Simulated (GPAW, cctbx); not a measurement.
## How far are the atoms of TiRh from free atoms?

Aim: compute the bonding part of the density of TiRh, find which reflections carry it, and see how it biases an ordinary refinement.

The structure was built from the caesium chloride structure type, with a starting volume within about 10 % of a database entry's, and then relaxed; it need not be the stable form. All numbers below are calculated.

## Step 1: Relax the structure

The density hangs on the geometry, so cell and atoms are relaxed first, with the symmetry held. The cutoff is set higher than for the density because stress converges slowly with plane waves.

Settings: GPAW 26.7.0, PBE, 570 eV, 6×6×6 k-points, Fermi–Dirac width 0.1 eV, BFGS to 0.03 eV/Å.

```text
cell
1.0
     3.030434821    0.000000000    0.000000000
     0.000000000    3.030434821    0.000000000
     0.000000000    0.000000000    3.030434821
Ti Rh
1 1
Direct
0.000000000 0.000000000 0.000000000
0.500000000 0.500000000 0.500000000
```

```console
$ OMP_NUM_THREADS=1 mpirun -n 4 gpaw python run.py > gpaw.log
```

```text
BFGS:    0      -15.315730        1.630262
BFGS:    1      -15.407394        0.909182
BFGS:    2      -15.454439        0.080191
BFGS:    3      -15.455309        0.004293
cell  3.1157 3.1157 3.1157  90.00 90.00 90.00
volume 30.246 A^3, largest force 0.000 eV/A, largest stress 0.05 GPa
```

After 3 steps the volume has changed by +8.7 % and the energy by -0.140 eV; the largest stress left is 0.05 GPa. It took 12 s on 4 cores of Arm Neoverse V2 (shared host), peak memory 0.72 GiB.

Relaxed structure: Pm-3m (no. 221), a = 3.1157 Å, b = 3.1157 Å, c = 3.1157 Å, α = 90.00°, β = 90.00°, γ = 90.00°.

```
atom  mult.    x    y    z
 Rh1      1  1/2  1/2  1/2
 Ti1      1    0    0    0
```

## Step 2: Density and charge transfer

X-rays see the whole electron density, so the PAW density is rebuilt with its core regions. Subtracting spherical free atoms from the same code cancels the cores and leaves the deformation density Δρ, the part due to bonding.

Settings: PBE, 450 eV, 8×8×8 k-points, Fermi–Dirac width 0.1 eV; primitive cell of 2 atoms.

```console
$ OMP_NUM_THREADS=1 mpirun -n 4 gpaw python run.py > gpaw.log
```

```text
|iter:   1|       0s |  -16.570441 | +0.08 |       |
|iter:   2|       0s |  -16.154306 | -1.95 | -1.08 |
|iter:   3|       1s |  -15.592061 | -1.62 | -1.16 |
...
|iter:   8|       2s |  -15.390208c| -5.53 | -3.51 |
|iter:   9|       2s |  -15.390200c| -7.26 | -4.25c|
|iter:  10|       2s |  -15.390187c| -7.83c| -4.48c|
```

```text
grid (32, 32, 32)  electrons 67.000  moved by bonding 0.477 e
deformation density beyond 0.5 A of the nuclei: max 0.040, min -0.255 e/A^3
atom        x       y       z   Voronoi charge  moment
Rh1    0.5000  0.5000  0.5000     -0.029       0.00
Ti2    0.0000  0.0000  0.0000      0.029       0.00
mean inner potential of superposed free atoms 27.586 V
total magnetic moment 0.000 muB
```

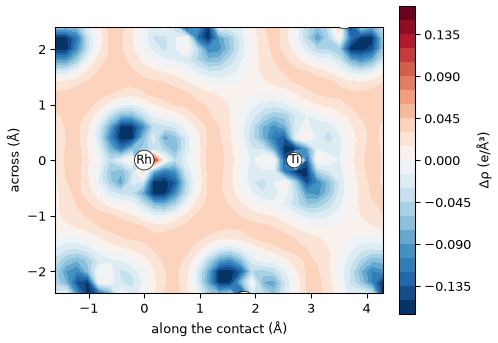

Deformation density in a plane through the shortest contact of the Rh atom at the origin; red gains electrons, blue loses them.

Hardly any net charge crosses the Voronoi midplanes, which need not mean no transfer: free-atom tails already reach into the neighbours' cells. Along the shortest contact from the Rh atom at the map's origin, Rh–Ti at 2.70 Å, Δρ is +0.04 e/Å³ at the midpoint: little piles up between the atoms, as is usual in a metallic crystal, which this run finds. At the midpoints of other shortest contacts it is +0.04 (Rh–Rh, 3.12 Å) and 0.00 (Ti–Ti, 3.12 Å) e/Å³. Point values carry grid noise of about 0.01 e/Å³. The run needed 10 iterations, 5.8 s.

## Step 3: Structure factors

The Fourier components of Δρ, added to those of the free atoms, give the static X-ray structure factors; the Mott–Bethe relation turns them into the Fourier components V of the potential that fast electrons feel.

```text
static structure factors of the conventional cell: F in electrons, V (Mott-Bethe) in volts
   h  k  l      d  |F| table  |F| free   |F| DFT   change   |V| free  |V| DFT  change %
   0  1  0  3.1157    21.112    21.092    21.067   -0.026     2.806    2.844      1.4
   0  1  1  2.2031    49.779    49.680    49.378   -0.302    12.740   12.962      1.7
   1  1  1  1.7989    17.997    18.003    17.921   -0.082     2.451    2.491      1.6
   0  2  0  1.5579    42.336    42.332    42.184   -0.148     9.072    9.127      0.6
   0  2  1  1.3934    16.251    16.269    16.258   -0.011     1.980    1.984      0.2
   1  2  1  1.2720    37.620    37.674    37.718    0.044     7.190    7.180     -0.2
   0  2  2  1.1016    34.360    34.439    34.493    0.054     5.988    5.978     -0.2
   1  2  2  1.0386    14.267    14.289    14.323    0.034     1.424    1.418     -0.4
   0  3  0  1.0386    14.267    14.289    14.290    0.001     1.424    1.424     -0.0
   0  3  1  0.9853    31.997    32.070    32.047   -0.023     5.139    5.142      0.1
   1  3  1  0.9394    13.604    13.615    13.631    0.016     1.255    1.253     -0.2
```

The largest X-ray change is -0.30 e on 011, 0.6 % of |F|. For electrons V goes as (Z − F)/g², so a change of F counts against Z − F, which is small at low angle and wherever the atoms' terms cancel: |V| of 011 moves by +1.7 % (12.74 to 12.96 V) against -0.6 % in |F|. The last three rows change by 0.02 e or less, against 0.30 e at the top: the effect is concentrated at low angle. The tabulated Hartree–Fock atoms differ from the free DFT atoms by up to 0.10 e, so the choice of reference atom matters too.

## Step 4: Which functional?

The same geometry is run with other functionals, to see whether the bonding signal is larger than the spread between approximations. Free atoms are LDA for LDA and PBE otherwise; meta-GGAs and hybrids keep PBE cores. Any other changed setting is in the row's label.

```
                    run  ΔF 011 (e)  ΔF 020 (e)  ΔF 111 (e)  q(Rh) (e)  moved (e)   time
                    PBE      -0.302      -0.148      -0.082     -0.029      0.477  5.8 s
                    LDA      -0.294      -0.157      -0.084     -0.033      0.458  5.5 s
                   RPBE      -0.297      -0.141      -0.081     -0.036      0.476  5.8 s
                 r2SCAN      -0.319      -0.151      -0.075     -0.071      0.503   10 s
             PBE 300 eV      -0.312      -0.150      -0.079     -0.028      0.507    5 s
             PBE 650 eV      -0.302      -0.148      -0.081     -0.029      0.482  7.9 s
              PBE 3×3×3      -0.301      -0.141      -0.086     -0.030      0.473  4.5 s
PBE width 1.2 (unsound)      -0.207      -0.090      -0.104     +0.066      0.347  5.9 s
```

At the base's settings ΔF(011) spans -0.319 to -0.294 e, a spread of 8 % of the PBE value; over the three listed reflections the spread is at most 11 %, so sign and size hold across the functionals. The run marked unsound (smearing far too wide) misses ΔF(011) by 0.095 e. Times are from shared hosts.

## Step 5: Refining ordinary atoms against data with bonding

Routine crystallography fits spherical atoms. To see the bias, intensities are simulated from tabulated atoms plus the DFT change ΔF, so that bonding alone can misfit (1020 reflections of the full sphere, merged to the counts below, to 0.5 Å, 1.5 % proportional noise plus counting noise, assumed isotropic U as listed, Δρ smeared by the mean U) and refined with cctbx over different ranges.

```
                    range  data      R1  GooF  U Rh1 (true 0.0083)  U Ti1 (true 0.0107)  largest shift (Å)  Δρ max, min (e/Å³)
                 all data    44  0.0022  1.00               0.0083               0.0107             0.0000         0.08, -0.16
 low resolution, d > 0.84    13  0.0021  0.99               0.0079               0.0102             0.0000         0.08, -0.06
     high order, d < 0.75    27  0.0018  0.83               0.0083               0.0107             0.0000         0.07, -0.06
occupancies free, d > 0.7    20  0.0021  1.03               0.0082               0.0108             0.0000         0.07, -0.12
```

With all data GooF is 1.00, so at this noise the bonding hardly shows; the top residual peak, near noise level, lies 1.68 Å from Ti and 1.68 Å from Ti, between them. U of Rh1 is off by -5 % at low resolution and by +0 % from high-order data, where mostly the cores scatter (GooF 0.83). Symmetry fixes every coordinate, so the shifts are zero by construction. With Rh1 held at 1 and the scale free, the other occupancies refine to Ti1 1.004(0.003), within three s.u. of full.

## Step 6: Answer

Bonding moves 0.48 e in the primitive cell of TiRh and changes the structure factors of the conventional cell in the table above by at most 0.30 e (011, 0.6 %). The shortest bond, Rh–Ti, has Δρ = +0.04 e/Å³ at its midpoint, with no localised bond charge. At the base's settings ΔF(011) spans -0.319 to -0.294 e, a spread of 8 % of the PBE value; over the three listed reflections the spread is at most 11 %, so sign and size hold across the functionals. With all data GooF is 1.00, so at this noise the bonding hardly shows. Limits: static density, frozen cores, no spin–orbit coupling.

[Outputs are excerpts: Python notices, other lines and further rows are left out; steps that failed or that the build refused (PBEsol, TPSS) are not shown.]

[Logs are printed without paths, hosts, clocks, repeated set-up lines and the standing remarks that a program may print on its own settings, such as how far it seeks lower states.]
